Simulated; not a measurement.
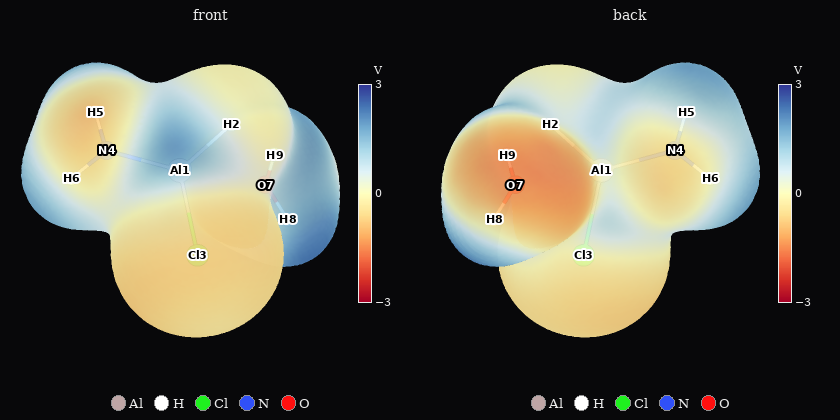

Figure 1: AlClH$_{3}$N···H$_{2}$O. The electrostatic potential painted on the density surface at 0.002 e/bohr³, seen from the front and from behind; red is negative and blue positive.

Not at a stationary point (largest force 0.8 eV/Å).

Computed with RKS PBE/6-31G* in the program.

```yaml
atoms:
  - { symbol: Al, position_ang: [-0.1815, -0.1236, -0.1223] }
  - { symbol: H, position_ang: [-0.2164, -0.3719, 1.4305] }
  - { symbol: Cl, position_ang: [1.7043, 0.1982, -1.0602] }
  - { symbol: N, position_ang: [-1.6415, -0.2899, -1.1202] }
  - { symbol: H, position_ang: [-2.5829, -0.3744, -0.7317] }
  - { symbol: H, position_ang: [-1.6788, -0.1380, -2.1295] }
  - { symbol: O, position_ang: [0.0971, 2.2587, 1.6171] }
  - { symbol: H, position_ang: [1.0532, 2.4477, 1.4964] }
  - { symbol: H, position_ang: [0.1039, 1.3614, 2.0525] }
```

**Which sites attract a positive test charge, and which a negative one?**

A positive charge is drawn to the negative regions and a negative charge to the positive ones. The most negative region (about −1.5 V) lies over O7, the most positive (about +2.3 V) over H8. O7 is a likely acceptor of a hydrogen bond.

Cost: the PBE/6-31G* relaxation behind this (9 atoms in its input) took 36 s on one thread of Arm Neoverse V1, with a peak memory of 0.14 GiB. Launch command: `dft run input.yaml --threads 1 --pin off --max-ram 2048MiB --backend cpu --events-out ev --progress --plain --runs-dir out`. The host was shared, and the program was a development build.
